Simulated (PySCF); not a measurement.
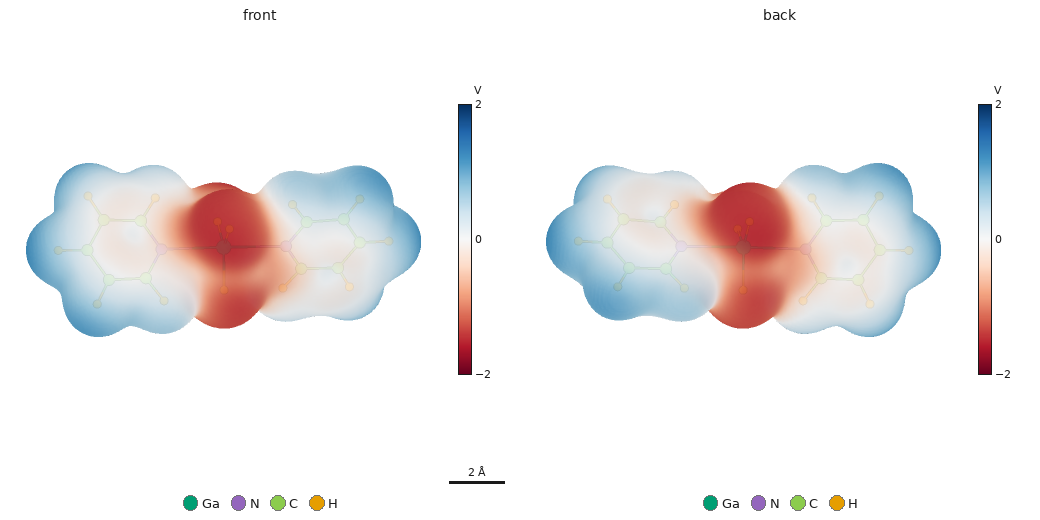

*C10H13GaN2 (SMILES [H][Ga]([H])([H])(<-[n]1ccccc1)<-[n]1ccccc1). The electrostatic potential painted on the density surface at 0.002 e/bohr³, seen from the front and from behind; red is negative and blue positive.*

Geometry: PBE0-D3(BJ)/def2-SVP.

Computed with B3LYP/def2-SVPD, SCF density, gas phase (PySCF 2.14.0).

```csv
atom,x (Å),y (Å),z (Å)
Ga,-0.0004,-0.0176,-0.0018
N,-0.0364,-0.0245,2.3214
C,-0.0633,-1.1717,2.9966
C,-0.0313,-1.2194,4.3879
C,0.0317,-0.0199,5.0935
C,0.0560,1.1772,4.3814
C,0.0179,1.1253,2.9906
H,-0.1194,-2.0816,2.3902
H,-0.0557,-2.1810,4.9041
H,0.0586,-0.0180,6.1860
H,0.1011,2.1407,4.8925
H,0.0270,2.0336,2.3794
N,0.0182,-0.0482,-2.3228
C,-1.0459,-0.4863,-2.9927
C,-1.1182,-0.4550,-4.3826
C,-0.0320,0.0521,-5.0926
C,1.0804,0.5062,-4.3880
C,1.0593,0.4351,-2.9973
H,-1.8661,-0.8788,-2.3829
H,-2.0095,-0.8233,-4.8941
H,-0.0521,0.0920,-6.1845
H,1.9543,0.9089,-4.9036
H,1.9054,0.7714,-2.3893
H,1.5913,-0.0123,-0.0046
H,-0.7692,1.3763,0.0027
H,-0.8165,-1.3861,-0.0037
```

Describe the electrostatic potential map.

The most negative region (about −1.5 V) lies over H24 and H25, the most positive (about +1.2 V) over H10 and H21.

How polar is the molecule by this calculation?

Its dipole moment is 0.02 D.

Timing: a run of the TDDFT B3LYP/def2-SVPD calculation behind this (26 atoms in its input) needed 2.5 min of wall time on 2 threads of Intel Xeon Platinum 8488C, with a peak memory of 3 GiB. The host was shared, so the time is rough.
